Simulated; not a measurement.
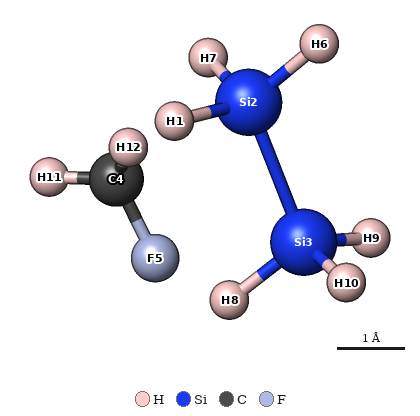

Fig. 1: The structure as given in the input (ball-and-stick view, seen at a tilt; atoms are numbered from 1 in the order of the input). Bond lengths as drawn: C–F 1.34 Å, C–H 1.10 Å, H–Si 1.49 to 1.61 Å and Si–Si 2.34 Å.

**Molecular dynamics, with input and output: CH₈FSi₂ (part 1 of 4)**

CH₈FSi₂, multiplicity 2, computed with UKS PBE0-D4/def2-SVP.

It belongs to a series of runs on one base structure; here: dynamics from the highest image of the converged band. Figures and captions count atoms from 1; the log counts them from 0 in places.

**The input**
```yaml
crystal:
  periodic: [false, false, false]
  atoms:
    - { symbol: H, position_ang: [0.821645, 0.797892, 0.485302] }
    - { symbol: Si, position_ang: [1.02391, -0.800311, 0.431931] }
    - { symbol: Si, position_ang: [-0.884896, -1.597435, -0.662982] }
    - { symbol: C, position_ang: [0.049284, 2.213108, 0.290034] }
    - { symbol: F, position_ang: [-1.14231, 1.788564, -0.144086] }
    - { symbol: H, position_ang: [1.130966, -1.3471, 1.821749] }
    - { symbol: H, position_ang: [2.275109, -1.136808, -0.318706] }
    - { symbol: H, position_ang: [-1.002717, -0.93409, -1.997482] }
    - { symbol: H, position_ang: [-0.829252, -3.078372, -0.875208] }
    - { symbol: H, position_ang: [-2.097941, -1.27961, 0.149654] }
    - { symbol: H, position_ang: [0.635585, 2.73113, -0.478967] }
    - { symbol: H, position_ang: [0.020819, 2.642935, 1.298861] }
magnetization:
  spin_polarized: true
  initial_magnetization: 1
basis:
  gaussian: { orbitals: def2-SVP }
hamiltonian:
  xc: pbe0
  dispersion: d4
md:
  timestep: 0.5
  n_steps: 200
  ensemble: nve
  temperature: 100.0
  initial_velocities: maxwell_boltzmann
  seed: 2976
```

Machine: 4 threads of Arm Neoverse N1, 16 GiB of memory available, shared host.

Launched with:
```bash
dft run input.yaml --threads 4 --pin off --max-ram 5120MiB --backend cpu --events-out ev --progress --plain --runs-dir out
```

**Output**
```
Engine: dft, aarch64-unknown-linux-gnu
Functional definition: PBE0
  parameter a = 0.25
  parameter kappa = 0.804
  parameter beta = 0.06672455060314922
  exchange = (1 - a)*pbe_x(kappa = kappa, mu = beta*pi^2/3) + a*exact_x
  correlation = pbe_c(beta = beta)
1099 factors; integrals over basis functions are off by at most 3.1e-4 eV
mean field evaluation 1: about -19616.6955 eV, gradient 1.5e1 eV
mean field evaluation 2: about -19616.9586 eV, gradient 1.4e1 eV
mean field evaluation 4: about -19617.9029 eV, gradient 5.5e-1 eV
mean field evaluation 8: about -19617.9214 eV, gradient 1.4e-1 eV
mean field evaluation 16: about -19617.9215 eV, gradient 4.8e-5 eV
mean field -19617.92151240 eV, -720.9453180759 hartree, gradient 4.8e-5 eV, S^2 0.757904; 0 other end points of the search recorded, 0 dependent functions left out
the calculation of the forces begins
reference -19617.92154249 eV, -720.9453191817 hartree; 26, 25 occupied and 78, 79 virtual orbitals, 1099 factors
md step     0: t =     0.00 fs  T =   100.0 K  F+E_penalty+E_count = -19618.10855103 eV  E_kin = 0.129260 eV  conserved = -19617.97929103 eV  (28 SCF iters)
these checks for a lower state are left out or cut short: starts, cluster_reference, orbital_swaps, neighbouring_geometries, increment
1099 factors; integrals over basis functions are off by at most 3.2e-4 eV
mean field -19617.91905632 eV, -720.9452278167 hartree, gradient 1.1e-5 eV, S^2 0.757778; 0 other end points of the search recorded, 0 dependent functions left out
the calculation of the forces begins
reference -19617.91908640 eV, -720.9452289222 hartree; 26, 25 occupied and 78, 79 virtual orbitals, 1099 factors
md step     1: t =     0.50 fs  T =    98.1 K  F+E_penalty+E_count = -19618.10610964 eV  E_kin = 0.126847 eV  conserved = -19617.97926256 eV  (27 SCF iters)
[... from here on the SCF iterations and repeated set-up lines of each step are left out, up to the last step ...]
md step     2: t =     1.00 fs  T =    93.1 K  F+E_penalty+E_count = -19618.09952765 eV  E_kin = 0.120337 eV  conserved = -19617.97919065 eV  (27 SCF iters)
md step     3: t =     1.50 fs  T =    85.8 K  F+E_penalty+E_count = -19618.08993570 eV  E_kin = 0.110843 eV  conserved = -19617.97909249 eV  (26 SCF iters)
md step     4: t =     2.00 fs  T =    77.3 K  F+E_penalty+E_count = -19618.07888393 eV  E_kin = 0.099894 eV  conserved = -19617.97898949 eV  (26 SCF iters)
md step     5: t =     2.50 fs  T =    68.9 K  F+E_penalty+E_count = -19618.06799863 eV  E_kin = 0.089096 eV  conserved = -19617.97890290 eV  (26 SCF iters)
md step     6: t =     3.00 fs  T =    61.7 K  F+E_penalty+E_count = -19618.05865414 eV  E_kin = 0.079807 eV  conserved = -19617.97884703 eV  (26 SCF iters)
md step     7: t =     3.50 fs  T =    56.4 K  F+E_penalty+E_count = -19618.05173985 eV  E_kin = 0.072911 eV  conserved = -19617.97882869 eV  (26 SCF iters)
md step     8: t =     4.00 fs  T =    53.2 K  F+E_penalty+E_count = -19618.04755723 eV  E_kin = 0.068712 eV  conserved = -19617.97884486 eV  (26 SCF iters)
md step     9: t =     4.50 fs  T =    51.8 K  F+E_penalty+E_count = -19618.04586187 eV  E_kin = 0.066976 eV  conserved = -19617.97888582 eV  (26 SCF iters)
md step    10: t =     5.00 fs  T =    51.9 K  F+E_penalty+E_count = -19618.04601757 eV  E_kin = 0.067079 eV  conserved = -19617.97893808 eV  (26 SCF iters)
md step    11: t =     5.50 fs  T =    52.8 K  F+E_penalty+E_count = -19618.04721031 eV  E_kin = 0.068222 eV  conserved = -19617.97898798 eV  (26 SCF iters)
md step    12: t =     6.00 fs  T =    53.9 K  F+E_penalty+E_count = -19618.04865852 eV  E_kin = 0.069632 eV  conserved = -19617.97902652 eV  (26 SCF iters)
md step    13: t =     6.50 fs  T =    54.7 K  F+E_penalty+E_count = -19618.04975791 eV  E_kin = 0.070708 eV  conserved = -19617.97905029 eV  (26 SCF iters)
md step    14: t =     7.00 fs  T =    55.0 K  F+E_penalty+E_count = -19618.05013432 eV  E_kin = 0.071073 eV  conserved = -19617.97906127 eV  (26 SCF iters)
md step    15: t =     7.50 fs  T =    54.6 K  F+E_penalty+E_count = -19618.04961335 eV  E_kin = 0.070549 eV  conserved = -19617.97906425 eV  (26 SCF iters)
md step    16: t =     8.00 fs  T =    53.5 K  F+E_penalty+E_count = -19618.04815354 eV  E_kin = 0.069091 eV  conserved = -19617.97906253 eV  (26 SCF iters)
md step    17: t =     8.50 fs  T =    51.6 K  F+E_penalty+E_count = -19618.04580413 eV  E_kin = 0.066750 eV  conserved = -19617.97905429 eV  (26 SCF iters)
md step    18: t =     9.00 fs  T =    49.3 K  F+E_penalty+E_count = -19618.04272806 eV  E_kin = 0.063694 eV  conserved = -19617.97903381 eV  (26 SCF iters)
md step    19: t =     9.50 fs  T =    46.6 K  F+E_penalty+E_count = -19618.03927795 eV  E_kin = 0.060282 eV  conserved = -19617.97899625 eV  (26 SCF iters)
md step    20: t =    10.00 fs  T =    44.2 K  F+E_penalty+E_count = -19618.03606489 eV  E_kin = 0.057123 eV  conserved = -19617.97894202 eV  (26 SCF iters)
md step    21: t =    10.50 fs  T =    42.6 K  F+E_penalty+E_count = -19618.03395041 eV  E_kin = 0.055071 eV  conserved = -19617.97887925 eV  (29 SCF iters)
md step    22: t =    11.00 fs  T =    42.6 K  F+E_penalty+E_count = -19618.03392016 eV  E_kin = 0.055097 eV  conserved = -19617.97882286 eV  (26 SCF iters)
md step    23: t =    11.50 fs  T =    44.9 K  F+E_penalty+E_count = -19618.03685375 eV  E_kin = 0.058064 eV  conserved = -19617.97879000 eV  (27 SCF iters)
md step    24: t =    12.00 fs  T =    49.9 K  F+E_penalty+E_count = -19618.04325866 eV  E_kin = 0.064464 eV  conserved = -19617.97879435 eV  (26 SCF iters)
md step    25: t =    12.50 fs  T =    57.4 K  F+E_penalty+E_count = -19618.05305827 eV  E_kin = 0.074217 eV  conserved = -19617.97884092 eV  (26 SCF iters)
md step    26: t =    13.00 fs  T =    67.0 K  F+E_penalty+E_count = -19618.06551268 eV  E_kin = 0.086589 eV  conserved = -19617.97892403 eV  (26 SCF iters)
md step    27: t =    13.50 fs  T =    77.6 K  F+E_penalty+E_count = -19618.07930705 eV  E_kin = 0.100279 eV  conserved = -19617.97902809 eV  (26 SCF iters)
md step    28: t =    14.00 fs  T =    87.9 K  F+E_penalty+E_count = -19618.09279279 eV  E_kin = 0.113661 eV  conserved = -19617.97913143 eV  (26 SCF iters)
md step    29: t =    14.50 fs  T =    96.8 K  F+E_penalty+E_count = -19618.10432396 eV  E_kin = 0.125111 eV  conserved = -19617.97921296 eV  (26 SCF iters)
md step    30: t =    15.00 fs  T =   103.2 K  F+E_penalty+E_count = -19618.11260237 eV  E_kin = 0.133348 eV  conserved = -19617.97925467 eV  (26 SCF iters)
md step    31: t =    15.50 fs  T =   106.5 K  F+E_penalty+E_count = -19618.11695829 eV  E_kin = 0.137711 eV  conserved = -19617.97924746 eV  (26 SCF iters)
md step    32: t =    16.00 fs  T =   107.0 K  F+E_penalty+E_count = -19618.11749565 eV  E_kin = 0.138302 eV  conserved = -19617.97919346 eV  (26 SCF iters)
md step    33: t =    16.50 fs  T =   105.2 K  F+E_penalty+E_count = -19618.11506423 eV  E_kin = 0.135959 eV  conserved = -19617.97910491 eV  (26 SCF iters)
md step    34: t =    17.00 fs  T =   102.2 K  F+E_penalty+E_count = -19618.11106006 eV  E_kin = 0.132057 eV  conserved = -19617.97900262 eV  (26 SCF iters)
md step    35: t =    17.50 fs  T =    99.2 K  F+E_penalty+E_count = -19618.10709162 eV  E_kin = 0.128180 eV  conserved = -19617.97891129 eV  (26 SCF iters)
md step    36: t =    18.00 fs  T =    97.3 K  F+E_penalty+E_count = -19618.10459444 eV  E_kin = 0.125742 eV  conserved = -19617.97885228 eV  (26 SCF iters)
md step    37: t =    18.50 fs  T =    97.2 K  F+E_penalty+E_count = -19618.10450274 eV  E_kin = 0.125666 eV  conserved = -19617.97883693 eV  (26 SCF iters)
md step    38: t =    19.00 fs  T =    99.2 K  F+E_penalty+E_count = -19618.10707406 eV  E_kin = 0.128211 eV  conserved = -19617.97886267 eV  (26 SCF iters)
md step    39: t =    19.50 fs  T =   102.9 K  F+E_penalty+E_count = -19618.11191505 eV  E_kin = 0.132998 eV  conserved = -19617.97891737 eV  (26 SCF iters)
md step    40: t =    20.00 fs  T =   107.7 K  F+E_penalty+E_count = -19618.11817287 eV  E_kin = 0.139190 eV  conserved = -19617.97898323 eV  (26 SCF iters)
md step    41: t =    20.50 fs  T =   112.8 K  F+E_penalty+E_count = -19618.12481228 eV  E_kin = 0.145768 eV  conserved = -19617.97904390 eV  (26 SCF iters)
md step    42: t =    21.00 fs  T =   117.4 K  F+E_penalty+E_count = -19618.13087289 eV  E_kin = 0.151784 eV  conserved = -19617.97908861 eV  (26 SCF iters)
md step    43: t =    21.50 fs  T =   121.1 K  F+E_penalty+E_count = -19618.13563567 eV  E_kin = 0.156521 eV  conserved = -19617.97911492 eV  (26 SCF iters)
md step    44: t =    22.00 fs  T =   123.4 K  F+E_penalty+E_count = -19618.13867285 eV  E_kin = 0.159547 eV  conserved = -19617.97912579 eV  (29 SCF iters)
md step    45: t =    22.50 fs  T =   124.3 K  F+E_penalty+E_count = -19618.13981144 eV  E_kin = 0.160687 eV  conserved = -19617.97912420 eV  (26 SCF iters)
md step    46: t =    23.00 fs  T =   123.7 K  F+E_penalty+E_count = -19618.13907370 eV  E_kin = 0.159959 eV  conserved = -19617.97911509 eV  (26 SCF iters)
md step    47: t =    23.50 fs  T =   121.9 K  F+E_penalty+E_count = -19618.13662589 eV  E_kin = 0.157529 eV  conserved = -19617.97909639 eV  (26 SCF iters)
md step    48: t =    24.00 fs  T =   118.9 K  F+E_penalty+E_count = -19618.13278504 eV  E_kin = 0.153719 eV  conserved = -19617.97906619 eV  (26 SCF iters)
md step    49: t =    24.50 fs  T =   115.3 K  F+E_penalty+E_count = -19618.12804939 eV  E_kin = 0.149027 eV  conserved = -19617.97902241 eV  (26 SCF iters)
md step    50: t =    25.00 fs  T =   111.5 K  F+E_penalty+E_count = -19618.12312749 eV  E_kin = 0.144161 eV  conserved = -19617.97896605 eV  (26 SCF iters)
md step    51: t =    25.50 fs  T =   108.3 K  F+E_penalty+E_count = -19618.11892009 eV  E_kin = 0.140017 eV  conserved = -19617.97890301 eV  (26 SCF iters)
md step    52: t =    26.00 fs  T =   106.4 K  F+E_penalty+E_count = -19618.11642805 eV  E_kin = 0.137584 eV  conserved = -19617.97884383 eV  (26 SCF iters)
md step    53: t =    26.50 fs  T =   106.6 K  F+E_penalty+E_count = -19618.11658689 eV  E_kin = 0.137785 eV  conserved = -19617.97880175 eV  (26 SCF iters)
md step    54: t =    27.00 fs  T =   109.3 K  F+E_penalty+E_count = -19618.12005700 eV  E_kin = 0.141267 eV  conserved = -19617.97879009 eV  (26 SCF iters)
md step    55: t =    27.50 fs  T =   114.7 K  F+E_penalty+E_count = -19618.12701904 eV  E_kin = 0.148202 eV  conserved = -19617.97881703 eV  (26 SCF iters)
md step    56: t =    28.00 fs  T =   122.4 K  F+E_penalty+E_count = -19618.13704314 eV  E_kin = 0.158160 eV  conserved = -19617.97888264 eV  (26 SCF iters)
md step    57: t =    28.50 fs  T =   131.6 K  F+E_penalty+E_count = -19618.14908991 eV  E_kin = 0.170113 eV  conserved = -19617.97897643 eV  (26 SCF iters)
md step    58: t =    29.00 fs  T =   141.3 K  F+E_penalty+E_count = -19618.16167728 eV  E_kin = 0.182599 eV  conserved = -19617.97907824 eV  (26 SCF iters)
md step    59: t =    29.50 fs  T =   150.1 K  F+E_penalty+E_count = -19618.17319441 eV  E_kin = 0.194031 eV  conserved = -19617.97916318 eV  (26 SCF iters)
md step    60: t =    30.00 fs  T =   157.1 K  F+E_penalty+E_count = -19618.18228737 eV  E_kin = 0.203077 eV  conserved = -19617.97921045 eV  (26 SCF iters)
md step    61: t =    30.50 fs  T =   161.7 K  F+E_penalty+E_count = -19618.18819686 eV  E_kin = 0.208989 eV  conserved = -19617.97920768 eV  (26 SCF iters)
md step    62: t =    31.00 fs  T =   163.8 K  F+E_penalty+E_count = -19618.19094843 eV  E_kin = 0.211791 eV  conserved = -19617.97915705 eV  (26 SCF iters)
md step    63: t =    31.50 fs  T =   164.2 K  F+E_penalty+E_count = -19618.19132600 eV  E_kin = 0.212253 eV  conserved = -19617.97907285 eV  (26 SCF iters)
md step    64: t =    32.00 fs  T =   163.8 K  F+E_penalty+E_count = -19618.19064480 eV  E_kin = 0.211667 eV  conserved = -19617.97897760 eV  (26 SCF iters)
md step    65: t =    32.50 fs  T =   163.6 K  F+E_penalty+E_count = -19618.19039525 eV  E_kin = 0.211500 eV  conserved = -19617.97889550 eV  (26 SCF iters)
md step    66: t =    33.00 fs  T =   164.8 K  F+E_penalty+E_count = -19618.19186610 eV  E_kin = 0.213021 eV  conserved = -19617.97884499 eV  (26 SCF iters)
md step    67: t =    33.50 fs  T =   167.9 K  F+E_penalty+E_count = -19618.19585473 eV  E_kin = 0.217020 eV  conserved = -19617.97883481 eV  (29 SCF iters)
md step    68: t =    34.00 fs  T =   173.0 K  F+E_penalty+E_count = -19618.20252899 eV  E_kin = 0.223666 eV  conserved = -19617.97886256 eV  (26 SCF iters)
md step    69: t =    34.50 fs  T =   179.9 K  F+E_penalty+E_count = -19618.21145704 eV  E_kin = 0.232539 eV  conserved = -19617.97891810 eV  (26 SCF iters)
md step    70: t =    35.00 fs  T =   187.8 K  F+E_penalty+E_count = -19618.22176739 eV  E_kin = 0.242780 eV  conserved = -19617.97898711 eV  (26 SCF iters)
md step    71: t =    35.50 fs  T =   196.0 K  F+E_penalty+E_count = -19618.23237770 eV  E_kin = 0.253323 eV  conserved = -19617.97905453 eV  (25 SCF iters)
md step    72: t =    36.00 fs  T =   203.6 K  F+E_penalty+E_count = -19618.24222696 eV  E_kin = 0.263117 eV  conserved = -19617.97910947 eV  (26 SCF iters)
md step    73: t =    36.50 fs  T =   209.9 K  F+E_penalty+E_count = -19618.25044978 eV  E_kin = 0.271304 eV  conserved = -19617.97914613 eV  (26 SCF iters)
md step    74: t =    37.00 fs  T =   214.5 K  F+E_penalty+E_count = -19618.25646474 eV  E_kin = 0.277300 eV  conserved = -19617.97916515 eV  (26 SCF iters)
md step    75: t =    37.50 fs  T =   217.2 K  F+E_penalty+E_count = -19618.25997094 eV  E_kin = 0.280800 eV  conserved = -19617.97917105 eV  (26 SCF iters)
md step    76: t =    38.00 fs  T =   217.9 K  F+E_penalty+E_count = -19618.26088520 eV  E_kin = 0.281718 eV  conserved = -19617.97916770 eV  (26 SCF iters)
md step    77: t =    38.50 fs  T =   216.7 K  F+E_penalty+E_count = -19618.25927718 eV  E_kin = 0.280121 eV  conserved = -19617.97915647 eV  (26 SCF iters)
md step    78: t =    39.00 fs  T =   213.7 K  F+E_penalty+E_count = -19618.25534818 eV  E_kin = 0.276214 eV  conserved = -19617.97913449 eV  (26 SCF iters)
md step    79: t =    39.50 fs  T =   209.2 K  F+E_penalty+E_count = -19618.24947333 eV  E_kin = 0.270377 eV  conserved = -19617.97909656 eV  (26 SCF iters)
md step    80: t =    40.00 fs  T =   203.6 K  F+E_penalty+E_count = -19618.24227478 eV  E_kin = 0.263235 eV  conserved = -19617.97904019 eV  (26 SCF iters)
md step    81: t =    40.50 fs  T =   197.8 K  F+E_penalty+E_count = -19618.23465565 eV  E_kin = 0.255686 eV  conserved = -19617.97896989 eV  (25 SCF iters)
md step    82: t =    41.00 fs  T =   192.5 K  F+E_penalty+E_count = -19618.22772843 eV  E_kin = 0.248830 eV  conserved = -19617.97889823 eV  (26 SCF iters)
md step    83: t =    41.50 fs  T =   188.6 K  F+E_penalty+E_count = -19618.22261766 eV  E_kin = 0.243774 eV  conserved = -19617.97884337 eV  (26 SCF iters)
md step    84: t =    42.00 fs  T =   186.7 K  F+E_penalty+E_count = -19618.22017952 eV  E_kin = 0.241357 eV  conserved = -19617.97882272 eV  (26 SCF iters)
md step    85: t =    42.50 fs  T =   187.1 K  F+E_penalty+E_count = -19618.22073396 eV  E_kin = 0.241888 eV  conserved = -19617.97884571 eV  (26 SCF iters)
md step    86: t =    43.00 fs  T =   189.5 K  F+E_penalty+E_count = -19618.22391642 eV  E_kin = 0.245007 eV  conserved = -19617.97890989 eV  (26 SCF iters)
md step    87: t =    43.50 fs  T =   193.2 K  F+E_penalty+E_count = -19618.22871659 eV  E_kin = 0.249716 eV  conserved = -19617.97900049 eV  (26 SCF iters)
md step    88: t =    44.00 fs  T =   197.0 K  F+E_penalty+E_count = -19618.23370736 eV  E_kin = 0.254613 eV  conserved = -19617.97909469 eV  (26 SCF iters)
md step    89: t =    44.50 fs  T =   199.8 K  F+E_penalty+E_count = -19618.23739883 eV  E_kin = 0.258231 eV  conserved = -19617.97916815 eV  (26 SCF iters)
md step    90: t =    45.00 fs  T =   200.7 K  F+E_penalty+E_count = -19618.23861701 eV  E_kin = 0.259414 eV  conserved = -19617.97920304 eV  (27 SCF iters)
md step    91: t =    45.50 fs  T =   199.3 K  F+E_penalty+E_count = -19618.23679897 eV  E_kin = 0.257609 eV  conserved = -19617.97918982 eV  (26 SCF iters)
md step    92: t =    46.00 fs  T =   195.7 K  F+E_penalty+E_count = -19618.23214100 eV  E_kin = 0.253010 eV  conserved = -19617.97913144 eV  (26 SCF iters)
md step    93: t =    46.50 fs  T =   190.7 K  F+E_penalty+E_count = -19618.22555977 eV  E_kin = 0.246519 eV  conserved = -19617.97904077 eV  (26 SCF iters)
md step    94: t =    47.00 fs  T =   185.3 K  F+E_penalty+E_count = -19618.21848410 eV  E_kin = 0.239546 eV  conserved = -19617.97893836 eV  (26 SCF iters)
md step    95: t =    47.50 fs  T =   180.8 K  F+E_penalty+E_count = -19618.21252380 eV  E_kin = 0.233675 eV  conserved = -19617.97884838 eV  (26 SCF iters)
md step    96: t =    48.00 fs  T =   178.2 K  F+E_penalty+E_count = -19618.20909449 eV  E_kin = 0.230304 eV  conserved = -19617.97879095 eV  (26 SCF iters)
md step    97: t =    48.50 fs  T =   178.2 K  F+E_penalty+E_count = -19618.20910091 eV  E_kin = 0.230324 eV  conserved = -19617.97877706 eV  (25 SCF iters)
md step    98: t =    49.00 fs  T =   181.0 K  F+E_penalty+E_count = -19618.21276440 eV  E_kin = 0.233959 eV  conserved = -19617.97880571 eV  (25 SCF iters)
md step    99: t =    49.50 fs  T =   186.3 K  F+E_penalty+E_count = -19618.21963964 eV  E_kin = 0.240774 eV  conserved = -19617.97886526 eV  (26 SCF iters)
md step   100: t =    50.00 fs  T =   193.3 K  F+E_penalty+E_count = -19618.22879835 eV  E_kin = 0.249861 eV  conserved = -19617.97893707 eV  (26 SCF iters)
md step   101: t =    50.50 fs  T =   201.2 K  F+E_penalty+E_count = -19618.23910641 eV  E_kin = 0.260101 eV  conserved = -19617.97900505 eV  (26 SCF iters)
md step   102: t =    51.00 fs  T =   209.2 K  F+E_penalty+E_count = -19618.24948051 eV  E_kin = 0.270422 eV  conserved = -19617.97905869 eV  (26 SCF iters)
md step   103: t =    51.50 fs  T =   216.6 K  F+E_penalty+E_count = -19618.25905106 eV  E_kin = 0.279955 eV  conserved = -19617.97909641 eV  (26 SCF iters)
md step   104: t =    52.00 fs  T =   222.9 K  F+E_penalty+E_count = -19618.26719811 eV  E_kin = 0.288076 eV  conserved = -19617.97912243 eV  (26 SCF iters)
md step   105: t =    52.50 fs  T =   227.7 K  F+E_penalty+E_count = -19618.27349823 eV  E_kin = 0.294357 eV  conserved = -19617.97914102 eV  (26 SCF iters)
```

The PBE0-D4/def2-SVP dynamics run behind this (12 atoms in its input) took 11 min (wall time) on 4 threads of Arm Neoverse N1. The machine was shared, so the time is rough. The program was a development build.
